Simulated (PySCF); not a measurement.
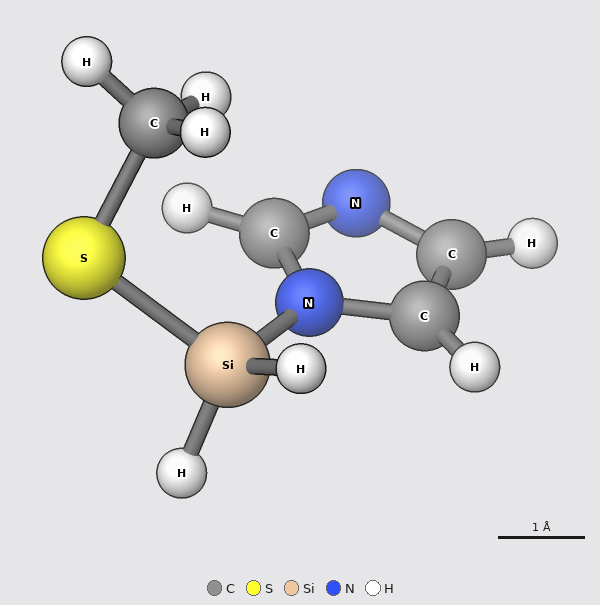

The input geometry (ball-and-stick view, seen at a tilt). Bond lengths as drawn: C–C 1.36 Å, C–H 1.07 to 1.09 Å, C–N 1.29 to 1.38 Å, C–S 1.83 Å, H–Si 1.45 to 1.46 Å, N–Si 1.75 Å and S–Si 2.13 Å.

**Excited-state calculation, with input and output: C$_{4}$H$_{8}$N$_{2}$SSi**

System: C$_{4}$H$_{8}$N$_{2}$SSi, SMILES CS[SiH2]n1ccnc1.
Method: TDDFT PBE0/def2-SVPD, vertical, gas phase, core orbitals frozen in the response (PySCF 2.14.0).

The geometry comes from this level: GFN2-xTB. It belongs to a series of runs on one base structure; here: PBE0/def2-SVPD; 6 states.

Input
```
{"job": {"kind": "uv", "xc": "PBE0", "basis": "def2-SVPD", "nstates": 6, "ntriplets": 0, "tda": false}, "charge": 0, "multiplicity": 1}
C      2.506360     0.289919     0.589373
S      1.956119    -1.435999     0.816393
Si     0.341400    -1.531535    -0.577076
N     -0.794924    -0.262575    -0.175987
C     -1.674533     0.359984    -1.032309
C     -2.380711     1.254093    -0.293714
N     -1.968298     1.205118     1.006824
C     -1.041150     0.304050     1.045648
H      2.858197     0.429728    -0.428058
H      1.689081     0.969936     0.810987
H      3.320533     0.447911     1.288409
H      0.809879    -1.229634    -1.925031
H     -0.263423    -2.837811    -0.393009
H     -1.705337     0.106335    -2.071498
H     -3.153355     1.930115    -0.599772
H     -0.507437     0.009308     1.927410
```

The first line tells a small driver script what to run in PySCF; the rest is the geometry in Å.

Hardware: 1 CPU thread, shared host.

Launched with:
```bash
OMP_NUM_THREADS=1 python <driver script> task.json out
```

Log
```
coarse grid: 14680 points
cycle   1  E = -953.3555865254  dE =  1.230e+00  |g| = 4.040e-01  |ddm| = 6.646e+00
cycle   2  E = -953.2942164290  dE =  6.137e-02  |g| = 6.524e-01  |ddm| = 3.057e+00
cycle   3  E = -953.3997316555  dE = -1.055e-01  |g| = 1.146e-01  |ddm| = 2.214e+00
cycle   4  E = -953.4023089641  dE = -2.577e-03  |g| = 4.589e-02  |ddm| = 2.080e-01
cycle   5  E = -953.4027665862  dE = -4.576e-04  |g| = 1.106e-02  |ddm| = 7.874e-02
cycle   6  E = -953.4027925854  dE = -2.600e-05  |g| = 4.025e-03  |ddm| = 2.506e-02
cycle   7  E = -953.4027965821  dE = -3.997e-06  |g| = 7.232e-04  |ddm| = 7.959e-03
final grid: 133464 points
cycle   8  E = -953.5056945337  dE = -4.033e-05  |g| = 8.782e-03  |ddm| = 1.515e-01
cycle   9  E = -953.5056825349  dE =  1.200e-05  |g| = 1.115e-02  |ddm| = 4.374e-02
cycle  10  E = -953.5057145821  dE = -3.205e-05  |g| = 9.176e-04  |ddm| = 2.442e-02
cycle  11  E = -953.5057147820  dE = -1.999e-07  |g| = 2.724e-04  |ddm| = 1.926e-03
cycle  12  E = -953.5057147961  dE = -1.411e-08  |g| = 1.000e-04  |ddm| = 5.657e-04
cycle  13  E = -953.5057147981  dE = -1.998e-09  |g| = 5.466e-05  |ddm| = 2.745e-04
cycle  14  E = -953.5057147988  dE = -6.921e-10  |g| = 1.098e-05  |ddm| = 1.433e-04
```

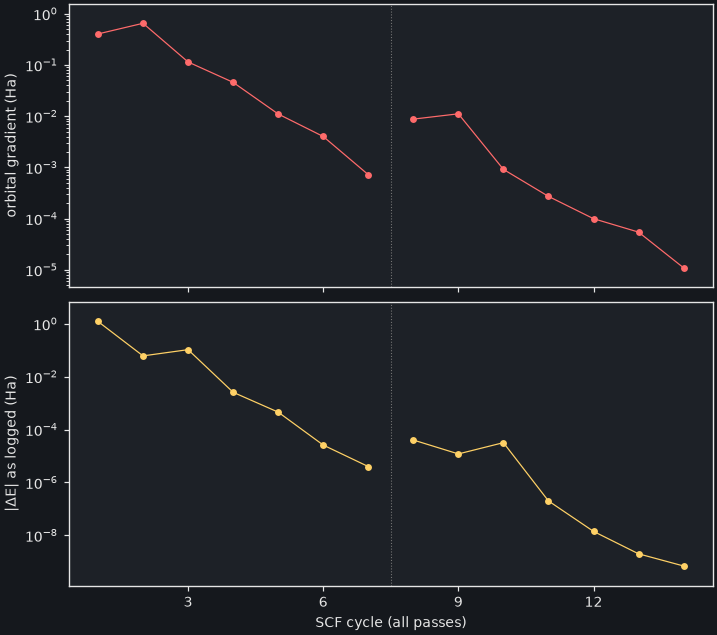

Convergence of the self-consistent field: orbital gradient and size of the energy change against the SCF cycle. The dotted line marks the change from a coarse to the final integration grid. The first 7 cycles use a coarse grid, the final grid takes over at cycle 8, and the field converges after 14 cycles in all.

```
converged SCF energy = -953.5057147988

Static polarisability (au): isotropic 102.714, principal 84.054 102.108 121.978

Singlet excitations
state   eV       nm        f      main configurations
  1   5.7312    216.3   0.00509   H->L 0.92
  2   5.8313    212.6   0.00277   H-1->L+1 0.77, H-1->L 0.12
  3   5.8879    210.6   0.00152   H->L+1 0.90
  4   5.9831    207.2   0.01025   H-1->L 0.81, H-1->L+1 0.12
  5   6.2123    199.6   0.00352   H-2->L 0.46, H-2->L+2 0.25, H-1->L+2 0.19
  6   6.2941    197.0   0.04152   H->L+2 0.51, H->L+3 0.36
```

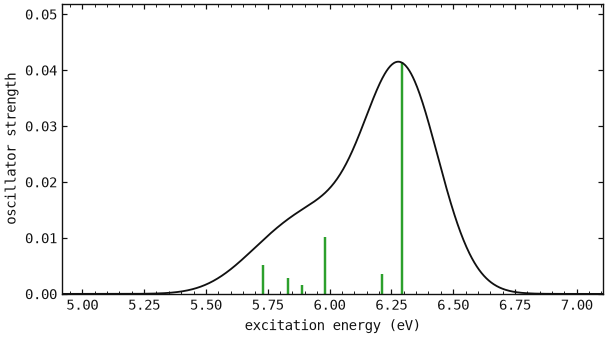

Computed excitations as sticks (degenerate states added up, dark ones marked on the axis), with a Gaussian envelope of 0.35 eV full width at half maximum, scaled to the tallest. Of the 6 states the lowest lies at 5.73 eV (f = 0.005); the strongest line is at 6.29 eV, or 197 nm (f = 0.042).

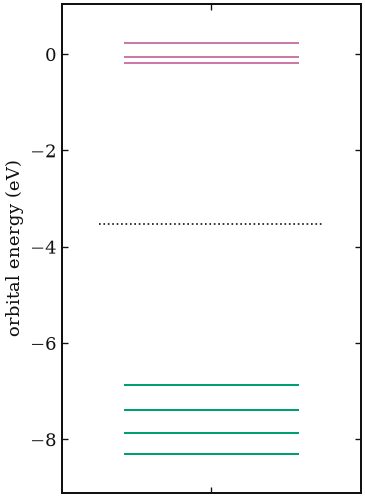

Orbital energies near the frontier; the dotted line parts filled from empty levels, and levels within 0.02 eV of each other stand side by side. Highest filled −6.88 eV, lowest empty −0.18 eV, 6.70 eV apart.

Key numbers

- outcome: converged
- total energy: −953.505715 hartree
- HOMO: −6.88 eV
- LUMO: −0.18 eV
- dipole moment: 3.09 D
- mean polarisability: 102.71 a.u.
- lowest excitation: 5.73 eV
- wall time: 44 s
- peak memory: 0.97 GiB

Remarks

Settings chosen away from the usual ones: PBE0/def2-SVPD; 6 states.

Hardware used: one thread of Arm Neoverse V1. The machine was shared with other jobs.
